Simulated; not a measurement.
**Simulated STM of Ir(111)-c(4x2)-O, fcc site**

What would an STM show on Ir(111)-c(4x2)-O, fcc site at several biases?

Main program and level: unnamed code; plane-wave DFT, PBE-D3(BJ), built-in PAW, in the first sound run; inputs show where later runs differ.

## Step 1: Set-up

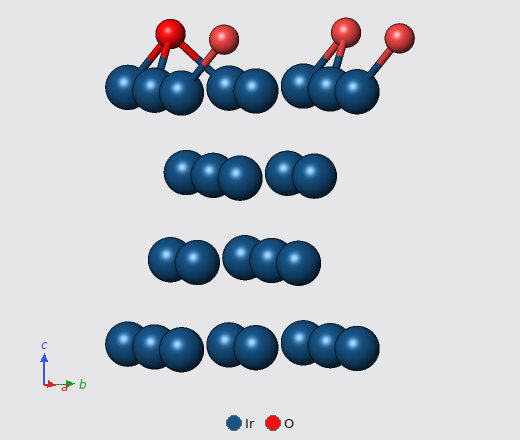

Start, viewed from the side, with the c axis up; iridium blue, oxygen red. Some periodic images of atoms are drawn too.

The cell holds 17 atoms: 16 Ir and 1 O. Cell: a = 5.431 Å, b = 4.703 Å, c = 25.065 Å, α = 90.0°, β = 90.0°, γ = 90.0°. Vacuum lies along c.

## Step 2: Relaxation

The structure is relaxed first, because levels and dipoles at a surface follow the positions of the outer atoms.

Contents of input.yaml:

```yaml
crystal:
  lattice:
    - [5.4305800795, 0.0, 0.0]
    - [0.0, 4.7030203061, 0.0]
    - [0.0, 0.0, 25.0648275546]
  atoms:
    - { symbol: Ir, position: [0.0, 0.0, 0.3391206256] }
    - { symbol: Ir, position: [0.25, 0.5, 0.3391206256] }
    - { symbol: Ir, position: [0.5, 0.0, 0.3391206256] }
    - { symbol: Ir, position: [0.75, 0.5, 0.3391206256] }
    - { symbol: Ir, position: [0.0, 0.66666667, 0.4275722628] }
    - { symbol: Ir, position: [0.25, 0.16666667, 0.4275722628] }
    - { symbol: Ir, position: [0.5, 0.66666667, 0.4275722628] }
    - { symbol: Ir, position: [0.75, 0.16666667, 0.4275722628] }
    - { symbol: Ir, position: [0.0, 0.33333333, 0.5160239] }
    - { symbol: Ir, position: [0.25, 0.83333333, 0.5160239] }
    - { symbol: Ir, position: [0.5, 0.33333333, 0.5160239] }
    - { symbol: Ir, position: [0.75, 0.83333333, 0.5160239] }
    - { symbol: Ir, position: [0.0, 0.0, 0.6044755372] }
    - { symbol: Ir, position: [0.25, 0.5, 0.6044755372] }
    - { symbol: Ir, position: [0.5, 0.0, 0.6044755372] }
    - { symbol: Ir, position: [0.75, 0.5, 0.6044755372] }
    - { symbol: O, position: [0.25, 0.1666666667, 0.6608793744] }
kpoints:
  mp_grid: { grid: [5, 6, 1] }
hamiltonian:
  xc: pbe
  dispersion: d3bj
scf:
  occupations: { method: fermi_dirac, width: 0.1 }
  convergence: { dr2_threshold: 1.0e-08 }
efield:
  axis: 3
  dipole_correction: true
  ramp_position: 0.97
  ramp_width: 0.06
relax:
  f_tol: 0.015
  max_steps: 90
  constraints: [{ sites: [0, 1, 2, 3, 4, 5, 6, 7] }]
output:
  write_potential: true
  write_density: true
  volumetric_format: npy
```

On the command line:

```bash
$ dft run input.yaml --threads 4 --pin off --max-ram 6144MiB --backend cpu --events-out ev --progress --plain --runs-dir out
```

Numbers of over 12 decimals in the logs are rounded to 6 here.

Output:

```text
Engine: dft, x86_64-unknown-linux-gnu
Pseudopotentials: kind: paw
Pseudopotential: Ir, paw, valence charge 17, recommended cutoff 420 eV (normal), Ir.paw
Pseudopotential: O, paw, valence charge 6, recommended cutoff 420 eV (normal), O.paw
Functional definition: PBE
  parameter kappa = 0.804
  parameter beta = 0.066725
  exchange = pbe_x(kappa = kappa, mu = beta*pi^2/3)
  correlation = pbe_c(beta = beta)
Crystal: 17 atoms, lattice volume = 640.159 Å³
Basis set: ecut = 420 eV, 12447 PW (Γ), exchange–correlation on 80×64×360 points (8 copies of the dense FFT grid, shifted against one another)
Bands: 167, of which v1, the nominal top of the filled ones, is band 139 counted from 1 (138 counted from 0)
Symmetry: 2 space group operations
Space group: Pm (ITA 6), of the structure as read, at distance tolerance 8.6e-5 Å
k-points: 12 of 30 (time reversal used)
Non-local potential: Ir, projectors of the file, l = 0: 3, l = 1: 2, l = 2: 2, l = 3: 1
Non-local potential: O, projectors of the file, l = 0: 2, l = 1: 2, l = 2: 1
PAW form: soft (Blöchl's): semilocal exchange-correlation on the pseudo side does not see the compensation charge
PAW one-centre angular grid: Ir, 590 points (default); XC on 64 Gauss nodes
PAW one-centre angular grid: O, 110 points (default); XC on 64 Gauss nodes
Initial density: superposition of atomic densities (neutral atoms: chi_scale 0, normalization atom), corrected by the library's trained network
Initial wavefunctions: pseudopotential atomic-orbital guess
Functional: x = pbe(κ = 0.804, μ = 0.219515), c = pbe(β = 0.066725)
SCF iter   1: F=—  HF=-191533.412125 eV  |F-HF|=—  |Δ(HF+E_count)|=         —  Δρ=6.00e-3  dr2=8.79e-1  ethr=1.77e-3  p=-0.067 e·Å  D=-1.91e-2 V/Å  ΔV_dip=0.48 eV  dr2_dipole=6.18e-2  V_vac-E_F(+/−)=5.69/5.21 eV  ⟨swp⟩=7.8  Hψ=8850  notcnv=0  defer=31
efield: sawtooth ramp at fractional position 0.9700 (set: `efield.ramp_position`, or a place that a band, a saddle search or an elastic batch's reference lends), width 0.0600; the density the first Hamiltonian is built on has a dipole p = -0.067 e·Å; the dipole correction subtracts the counter field D = -1.91e-2 V/Å, which shifts the + side's vacuum level by +0.48 eV against the − side's; the planar-averaged density in the ramp window peaks in size at 2.0e-5 e/Å³
preconditioner: auto → LDOS  [metal: Δε(μ)=0.010 eV  Ē_g=6.440 eV  σ=0.100 eV  W_gap=0.02  n_scr=144 (ndim 8)  ℏωp=18.0 eV  f_vac=0.581  D(μ)=17.57/eV (n_scr^D=120)  β→1.0]
SCF iter   2: F=—  HF=-191533.404437 eV  |F-HF|=—  |Δ(HF+E_count)|=   7.69e-3  Δρ=2.30e-3  dr2=6.04e-2  ethr=3.16e-4  p=-0.064 e·Å  D=-1.80e-2 V/Å  ΔV_dip=0.45 eV  dr2_dipole=7.30e-3  V_vac-E_F(+/−)=5.89/5.44 eV  ⟨swp⟩=2.1  Hψ=3074  notcnv=0  defer=47
SCF iter   3: F=—  HF=-191533.397773 eV  |F-HF|=—  |Δ(HF+E_count)|=   6.66e-3  Δρ=8.28e-4  dr2=9.09e-3  ethr=2.17e-5  p=-0.057 e·Å  D=-1.62e-2 V/Å  ΔV_dip=0.41 eV  dr2_dipole=3.82e-5  V_vac-E_F(+/−)=5.88/5.48 eV  ⟨swp⟩=2.8  Hψ=3477  notcnv=0  defer=47
SCF iter   4: F=—  HF=-191533.396237 eV  |F-HF|=—  |Δ(HF+E_count)|=   1.54e-3  Δρ=2.25e-4  dr2=1.16e-3  ethr=3.27e-6  p=-0.058 e·Å  D=-1.64e-2 V/Å  ΔV_dip=0.41 eV  dr2_dipole=2.87e-7  V_vac-E_F(+/−)=5.89/5.48 eV  ⟨swp⟩=2.5  Hψ=3222  notcnv=0  defer=47
SCF iter   5: F=—  HF=-191533.396075 eV  |F-HF|=—  |Δ(HF+E_count)|=   1.62e-4  Δρ=6.28e-5  dr2=8.72e-5  ethr=4.16e-7  p=-0.058 e·Å  D=-1.63e-2 V/Å  ΔV_dip=0.41 eV  dr2_dipole=6.78e-6  V_vac-E_F(+/−)=5.89/5.48 eV  ⟨swp⟩=2.7  Hψ=3123  notcnv=0  defer=47
SCF iter   6: F=—  HF=-191533.395954 eV  |F-HF|=—  |Δ(HF+E_count)|=   1.21e-4  Δρ=2.28e-5  dr2=9.21e-6  ethr=3.14e-8  p=-0.057 e·Å  D=-1.62e-2 V/Å  ΔV_dip=0.41 eV  dr2_dipole=1.41e-6  V_vac-E_F(+/−)=5.89/5.49 eV  ⟨swp⟩=2.3  Hψ=3279  notcnv=0  defer=47
SCF iter   7: F=—  HF=-191533.395962 eV  |F-HF|=—  |Δ(HF+E_count)|=   8.12e-6  Δρ=8.38e-6  dr2=8.63e-7  ethr=3.31e-9  p=-0.057 e·Å  D=-1.62e-2 V/Å  ΔV_dip=0.40 eV  dr2_dipole=3.57e-8  V_vac-E_F(+/−)=5.89/5.49 eV  ⟨swp⟩=2.5  Hψ=3522  notcnv=0  defer=47
SCF iter   8: F=—  HF=-191533.395963 eV  |F-HF|=—  |Δ(HF+E_count)|=   6.35e-7  Δρ=3.26e-6  dr2=9.18e-8  ethr=3.11e-10  p=-0.057 e·Å  D=-1.61e-2 V/Å  ΔV_dip=0.40 eV  dr2_dipole=6.87e-10  V_vac-E_F(+/−)=5.89/5.49 eV  ⟨swp⟩=2.8  Hψ=3352  notcnv=0  defer=47
SCF iter   9: F=—  HF=-191533.395963 eV  |F-HF|=—  |Δ(HF+E_count)|=   1.47e-7  Δρ=1.20e-6  dr2=1.99e-8  ethr=3.60e-12  p=-0.057 e·Å  D=-1.61e-2 V/Å  ΔV_dip=0.40 eV  dr2_dipole=2.66e-10  V_vac-E_F(+/−)=5.89/5.49 eV  ⟨swp⟩=11.0  Hψ=15120  notcnv=0
SCF iter  10: F=-191533.395963 eV  HF=-191533.395963 eV  |F-HF|=1.93e-8  |Δ(HF+E_count)|=   5.90e-8  Δρ=3.89e-7  dr2=1.41e-9  ethr=3.60e-12  p=-0.057 e·Å  D=-1.61e-2 V/Å  ΔV_dip=0.40 eV  dr2_dipole=5.26e-12  V_vac-E_F(+/−)=5.89/5.49 eV  ⟨swp⟩=9.7  Hψ=12999  notcnv=0
SCF 1 converged in 10 iterations: F = -191533.395963 eV  dr2 = 1.41e-9
  greatest PAW one-centre occupation: 1.000 electrons in one spin orbital (limit 2), on the Ir atom at site 9 (counted from 0), in its partial waves of l = 0
relax step   1: F+E_penalty+E_count = -191533.39596324 eV  Δ(F+E_penalty+E_count) = +0.000e0 eV  max|allowed force component| = 1.055e0 eV/Å  Δτ_max = 0.0000 Å  (10 SCF iters, accepted)
Initial density: handed on by an earlier stage of this run
Initial wavefunctions: those handed on with the density
iter 1 solved again at ethr=3.16e-4 eV; its pass at ethr=3.10e-3 eV (dr2=8.77e-1 eV) is discarded
SCF iter   1: F=—  HF=-191533.472386 eV  |F-HF|=—  |Δ(HF+E_count)|=         —  Δρ=8.40e-3  dr2=7.23e-1  ethr=3.16e-4  p=-0.057 e·Å  D=-1.61e-2 V/Å  ΔV_dip=0.40 eV  dr2_dipole=1.62e-1  V_vac-E_F(+/−)=5.89/5.48 eV  ⟨swp⟩=2.1  Hψ=7471  notcnv=0  defer=47
efield: sawtooth ramp at fractional position 0.9700 (set: `efield.ramp_position`, or a place that a band, a saddle search or an elastic batch's reference lends), width 0.0600; the density the first Hamiltonian is built on has a dipole p = -0.057 e·Å; the dipole correction subtracts the counter field D = -1.61e-2 V/Å, which shifts the + side's vacuum level by +0.40 eV against the − side's; the planar-averaged density in the ramp window peaks in size at 1.4e-6 e/Å³
preconditioner: auto → LDOS  [metal: Δε(μ)=0.016 eV  Ē_g=6.554 eV  σ=0.100 eV  W_gap=0.04  n_scr=144 (ndim 8)  ℏωp=18.0 eV  f_vac=0.585  D(μ)=17.48/eV (n_scr^D=120)  β→1.0]
SCF iter   2: F=—  HF=-191533.456799 eV  |F-HF|=—  |Δ(HF+E_count)|=   1.56e-2  Δρ=3.45e-3  dr2=1.05e-1  ethr=2.60e-4  p=-0.035 e·Å  D=-9.99e-3 V/Å  ΔV_dip=0.25 eV  dr2_dipole=7.93e-4  V_vac-E_F(+/−)=5.73/5.48 eV  ⟨swp⟩=2.0  Hψ=3144  notcnv=0  defer=47
[...]
relax step   4: F+E_penalty+E_count = -191533.51470027 eV  Δ(F+E_penalty+E_count) = -3.311e-3 eV  max|allowed force component| = 4.357e-2 eV/Å  Δτ_max = 0.0120 Å  (8 SCF iters, accepted)
SCF iter   1: F=—  HF=-191533.515001 eV  |F-HF|=—  |Δ(HF+E_count)|=         —  Δρ=2.60e-4  dr2=7.80e-4  ethr=1.92e-6  p=-0.038 e·Å  D=-1.09e-2 V/Å  ΔV_dip=0.27 eV  dr2_dipole=2.58e-4  V_vac-E_F(+/−)=5.75/5.48 eV  ⟨swp⟩=2.1  Hψ=3348  notcnv=0  defer=48
efield: sawtooth ramp at fractional position 0.9700 (set: `efield.ramp_position`, or a place that a band, a saddle search or an elastic batch's reference lends), width 0.0600; the density the first Hamiltonian is built on has a dipole p = -0.038 e·Å; the dipole correction subtracts the counter field D = -1.09e-2 V/Å, which shifts the + side's vacuum level by +0.27 eV against the − side's; the planar-averaged density in the ramp window peaks in size at 2.7e-6 e/Å³
preconditioner: auto → LDOS  [metal: Δε(μ)=0.022 eV  Ē_g=6.504 eV  σ=0.100 eV  W_gap=0.05  n_scr=144 (ndim 8)  ℏωp=18.0 eV  f_vac=0.582  D(μ)=17.68/eV (n_scr^D=120)  β→1.0]
SCF iter   2: F=—  HF=-191533.514975 eV  |F-HF|=—  |Δ(HF+E_count)|=   2.57e-5  Δρ=1.05e-4  dr2=6.82e-5  ethr=2.81e-7  p=-0.037 e·Å  D=-1.05e-2 V/Å  ΔV_dip=0.26 eV  dr2_dipole=1.76e-8  V_vac-E_F(+/−)=5.74/5.48 eV  ⟨swp⟩=2.0  Hψ=3326  notcnv=0  defer=48
SCF iter   3: F=—  HF=-191533.514899 eV  |F-HF|=—  |Δ(HF+E_count)|=   7.67e-5  Δρ=3.93e-5  dr2=2.48e-5  ethr=2.45e-8  p=-0.037 e·Å  D=-1.06e-2 V/Å  ΔV_dip=0.27 eV  dr2_dipole=3.65e-7  V_vac-E_F(+/−)=5.74/5.48 eV  ⟨swp⟩=3.2  Hψ=3625  notcnv=0  defer=48
SCF iter   4: F=—  HF=-191533.514888 eV  |F-HF|=—  |Δ(HF+E_count)|=   1.08e-5  Δρ=8.86e-6  dr2=7.96e-7  ethr=8.92e-9  p=-0.037 e·Å  D=-1.06e-2 V/Å  ΔV_dip=0.27 eV  dr2_dipole=8.98e-8  V_vac-E_F(+/−)=5.74/5.48 eV  ⟨swp⟩=2.7  Hψ=3293  notcnv=0  defer=48
SCF iter   5: F=—  HF=-191533.514895 eV  |F-HF|=—  |Δ(HF+E_count)|=   7.35e-6  Δρ=2.52e-6  dr2=7.50e-8  ethr=2.86e-10  p=-0.037 e·Å  D=-1.06e-2 V/Å  ΔV_dip=0.27 eV  dr2_dipole=5.93e-9  V_vac-E_F(+/−)=5.74/5.48 eV  ⟨swp⟩=2.6  Hψ=3766  notcnv=0  defer=48
SCF iter   6: F=—  HF=-191533.514895 eV  |F-HF|=—  |Δ(HF+E_count)|=   1.10e-7  Δρ=1.17e-6  dr2=1.34e-8  ethr=3.60e-12  p=-0.037 e·Å  D=-1.06e-2 V/Å  ΔV_dip=0.27 eV  dr2_dipole=8.67e-11  V_vac-E_F(+/−)=5.74/5.48 eV  ⟨swp⟩=10.6  Hψ=15061  notcnv=0
SCF iter   7: F=-191533.514895 eV  HF=-191533.514895 eV  |F-HF|=1.32e-8  |Δ(HF+E_count)|=   7.32e-8  Δρ=3.72e-7  dr2=1.67e-9  ethr=3.60e-12  p=-0.037 e·Å  D=-1.06e-2 V/Å  ΔV_dip=0.27 eV  dr2_dipole=1.21e-11  V_vac-E_F(+/−)=5.74/5.48 eV  ⟨swp⟩=9.8  Hψ=13356  notcnv=0
SCF 5 converged in 7 iterations: F = -191533.514895 eV  dr2 = 1.67e-9
relax step   5: F+E_penalty+E_count = -191533.51489548 eV  Δ(F+E_penalty+E_count) = -1.952e-4 eV  max|allowed force component| = 4.430e-3 eV/Å  Δτ_max = 0.0050 Å  (7 SCF iters, accepted)
NSCF: frozen V_eff on 12 k-points
the band table was solved once a step of the walk had ended and its energy, with any forces and stress, was formed, with the checks that follow a solve (9129 applications of the Hamiltonian). They found nothing against the state; the energy, forces and stress were not computed again (output.eigenvalues in the input reference)
WARN: The input density's exchange-correlation potential varies sharply where the density is thin. Do not read a vacuum level from v_tot or v_xc, or from such a field of the output density. On a cell that repeats whose density bears no net charge and no dipole along the vacuum's axis use v_es (v_loc + v_h of the components); under efield.dipole_correction with no amplitude use v_es + v_field, which holds any external [...]
SCF converged after 7 iterations
Free energy (F): -191533.514895 eV
Harris-Foulkes:  -191533.514895 eV  (|F-HF|=1.32e-8)
Internal energy: -191532.932097 eV  (E = F + TS)
E sigma→0 (E₀):  -191533.223496 eV
Entropy (-TS):   -0.582798 eV (-34.282 meV/atom)
Fermi energy:    5.637109 eV
Dipole field:    D = -0.010577 V/Å  (p = -0.037418 e·Å, saw-weighted, corrected)
Work function:   Φ+ = 5.7412 eV   Φ− = 5.4761 eV
Levels:          The Fermi level and band energies are counted from a zero that moves with the ramp; work functions are not
--- Per-component energies (eV) ---
  E_band       = -6759.420121
  E_kinetic    = 10124.116035
  E_local      = -494584.956836  (includes V_loc(G=0)·N_el)
  E_nonlocal   = 1214.493238
  E_hartree    = 242556.931760
  E_xc         = -4349.980345
  E_vxc        = -4880.086850  (∫ρ·V_xc dr)
  E_paw        = -147731.870667  (= ΣΔE_a)
  E_vpaw       = -3745.041179  (= ΣTr[D̂ρ^β])
  E_aug_tail   = 0.003234  (compensation charges beyond the density's cutoff)
  E_efield     = 0.000198  (sawtooth field / dipole correction)
  E_vefield    = -1.815486  (∫n·V_field dr)
  E_ewald      = 201247.161869
  E_disp       = -8.830583  (pairwise vdW)
  E_smearing   = -0.582798  (= −TS)
  E_closure    = -0.000000  (closes the sum)
  Σ components = -191533.514895   (vs F -191533.514895, Δ=0.00e0)
--- Forces (eV/Å), atoms counted from 1 ---
  atom   1  Ir    -0.01935917    -0.02830197     0.26159459
  atom   2  Ir     0.00000000     0.03100664     0.36424133
  atom   3  Ir     0.01935917    -0.02830197     0.26159459
  atom   4  Ir    -0.00000000     0.03862079     0.27764493
  atom   5  Ir     0.00553037     0.03009125    -0.30534031
  atom   6  Ir    -0.00000000    -0.02198852    -0.51288702
  atom   7  Ir    -0.00553037     0.03009125    -0.30534031
  atom   8  Ir    -0.00000000    -0.05113902    -0.04223797
  atom   9  Ir     0.00034550     0.00435854     0.00022640
  atom  10  Ir     0.00000000    -0.00268085    -0.00249212
  atom  11  Ir    -0.00034550     0.00435854     0.00022640
  atom  12  Ir    -0.00000000    -0.00350971    -0.00442982
  atom  13  Ir    -0.00314120     0.00169445     0.00140077
  atom  14  Ir    -0.00000000    -0.00312129     0.00089910
  atom  15  Ir     0.00314120     0.00169445     0.00140077
  atom  16  Ir    -0.00000000    -0.00159118     0.00082390
  atom  17  O      0.00000000    -0.00128267     0.00266419
  max |Σ_I F_I| component: 1.06e-5 eV/Å
--- Band table (eV; the first three rows and the last of 12) ---
  k-point 0: bands = [... 135 lower, 5.4788, 5.6510, 5.7342, 5.8124, 5.8971, 6.0863, 6.3123, 6.3806, ... 24 higher]
  k-point 1: bands = [... 135 lower, 5.2721, 5.3666, 5.6684, 5.8280, 6.0119, 6.0271, 6.1803, 6.2618, ... 24 higher]
  k-point 2: bands = [... 135 lower, 5.6124, 5.7330, 5.7398, 5.7947, 5.8945, 5.9429, 5.9722, 6.0491, ... 24 higher]
  k-point 11: bands = [... 135 lower, 5.3408, 5.4850, 5.5563, 5.7006, 5.7854, 5.8599, 5.8615, 5.9864, ... 24 higher]
--- Relaxed structure (5 steps of the walk, 5 accepted, 0 SCFs on fresh bases) ---
  F+E_penalty+E_count = -191533.51489548 eV   max|allowed force component| = 4.430e-3 eV/Å
  atoms:
    - { symbol: Ir, position: [0.0, 0.0, 0.3391206256] }
    - { symbol: Ir, position: [0.25, 0.500000, 0.3391206256] }
    - { symbol: Ir, position: [0.5, 0.0, 0.3391206256] }
    - { symbol: Ir, position: [0.75, 0.500000, 0.3391206256] }
    - { symbol: Ir, position: [0.0, 0.666667, 0.427572] }
    - { symbol: Ir, position: [0.25, 0.166667, 0.427572] }
    - { symbol: Ir, position: [0.5, 0.666667, 0.427572] }
    - { symbol: Ir, position: [0.75, 0.166667, 0.427572] }
    - { symbol: Ir, position: [4.882638737237259e-5, 0.333286, 0.514429] }
    - { symbol: Ir, position: [0.25, 0.829730, 0.515314] }
    - { symbol: Ir, position: [0.499951, 0.333286, 0.514429] }
    - { symbol: Ir, position: [0.75, 0.836671, 0.515757] }
    - { symbol: Ir, position: [-0.00539449, -0.00332387, 0.604559] }
    - { symbol: Ir, position: [0.25, 0.494922, 0.604047] }
    - { symbol: Ir, position: [0.505394, -0.00332387, 0.604559] }
    - { symbol: Ir, position: [0.75, 0.509529, 0.601898] }
    - { symbol: O, position: [0.25, 0.161596, 0.656718] }
```

It took 97 s on 4 threads of Intel Xeon 6975P-C (Granite Rapids), shared host; peak memory 2.6 GiB; 6.1 min of CPU time.

This run has no spin polarisation, although Ir can carry a moment.

Step by step:

| step | energy less that of the first step (eV) | largest force component (eV/Å) |
| --- | --- | --- |
| 1 | 0.0000 | 1.0546 |
| 2 | -0.0324 | 1.1465 |
| 3 | -0.1154 | 0.1562 |
| 4 | -0.1187 | 0.0436 |
| 5 | -0.1189 | 0.0044 |

The run keeps the 2 symmetry operations that it works with, so distortions that break them were not tested.

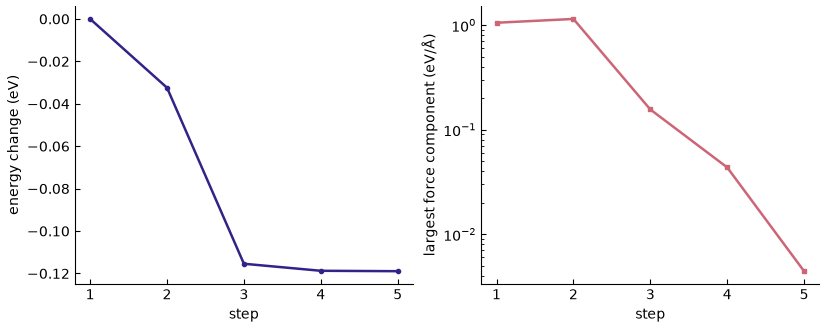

Energy and largest force along the relaxation.

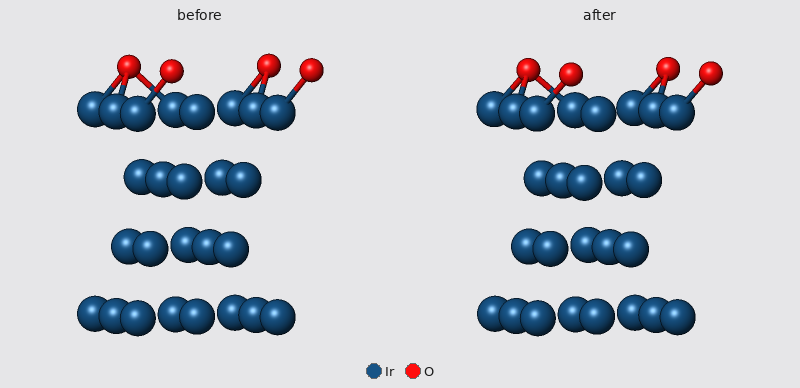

The structure before and after the relaxation, drawn at the same scale.

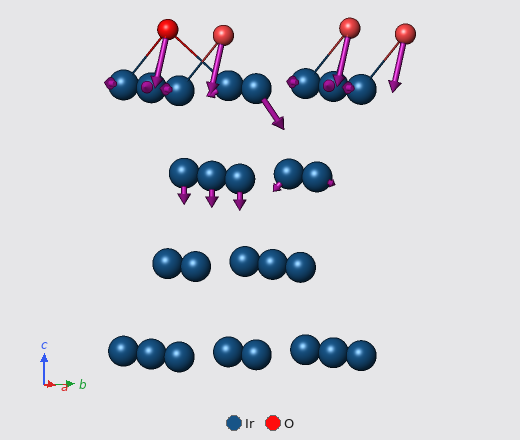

Displacements in the relaxation, exaggerated; the longest in the cell stands for 0.11 Å. Some periodic images of atoms are drawn too.

The atoms that moved most (Å):

| atom | dx | dy | dz | length |
| --- | --- | --- | --- | --- |
| O17 | 0.000 | -0.024 | -0.104 | 0.107 |
| Ir16 | 0.000 | 0.045 | -0.065 | 0.079 |
| Ir11 | 0.000 | 0.000 | -0.040 | 0.040 |
| Ir9 | 0.000 | 0.000 | -0.040 | 0.040 |
| Ir15 | 0.029 | -0.016 | 0.002 | 0.033 |
| Ir13 | -0.029 | -0.016 | 0.002 | 0.033 |
| Ir14 | 0.000 | -0.024 | -0.011 | 0.026 |
| Ir10 | 0.000 | -0.017 | -0.018 | 0.025 |

The relaxed structure:

```cif
data_structure
_symmetry_space_group_name_H-M 'P 1'
_symmetry_Int_Tables_number 1
_cell_length_a 5.4306
_cell_length_b 4.7030
_cell_length_c 25.0648
_cell_angle_alpha 90.000
_cell_angle_beta 90.000
_cell_angle_gamma 90.000
_cell_volume 640.16
loop_
_atom_site_label
_atom_site_type_symbol
_atom_site_fract_x
_atom_site_fract_y
_atom_site_fract_z
_atom_site_occupancy
Ir1 Ir 0.00000 0.00000 0.33912 1
Ir2 Ir 0.25000 0.50000 0.33912 1
Ir3 Ir 0.50000 0.00000 0.33912 1
Ir4 Ir 0.75000 0.50000 0.33912 1
Ir5 Ir 0.00000 0.66667 0.42757 1
Ir6 Ir 0.25000 0.16667 0.42757 1
Ir7 Ir 0.50000 0.66667 0.42757 1
Ir8 Ir 0.75000 0.16667 0.42757 1
Ir9 Ir 0.00005 0.33329 0.51443 1
Ir10 Ir 0.25000 0.82973 0.51531 1
Ir11 Ir 0.49995 0.33329 0.51443 1
Ir12 Ir 0.75000 0.83667 0.51576 1
Ir13 Ir 0.99461 0.99668 0.60456 1
Ir14 Ir 0.25000 0.49492 0.60405 1
Ir15 Ir 0.50539 0.99668 0.60456 1
Ir16 Ir 0.75000 0.50953 0.60190 1
O17 O 0.25000 0.16160 0.65672 1
```

This step gave:

- energy at zero smearing: -191533.2235 eV
- work function, upper face: 5.741 eV
- work function, lower face: 5.476 eV
- dipole along the normal: -0.03742 e·Å
- step between the vacuum levels: 0.2651 eV

The relaxation took 5 steps and lowered the energy by 0.12 eV; the largest force on the free atoms ends at 0.0044 eV/Å.

The work function of the upper face is 5.74 eV.

[end of part 1 of 3]

[Logs are printed without paths, hosts, clocks, repeated set-up lines and the standing remarks that a program may print on its own settings, such as how far it seeks lower states.]

[Hosts, paths, dates, database ids (printed as entryN), source tags and the programs' standing remarks are cut or masked in the printed files.]
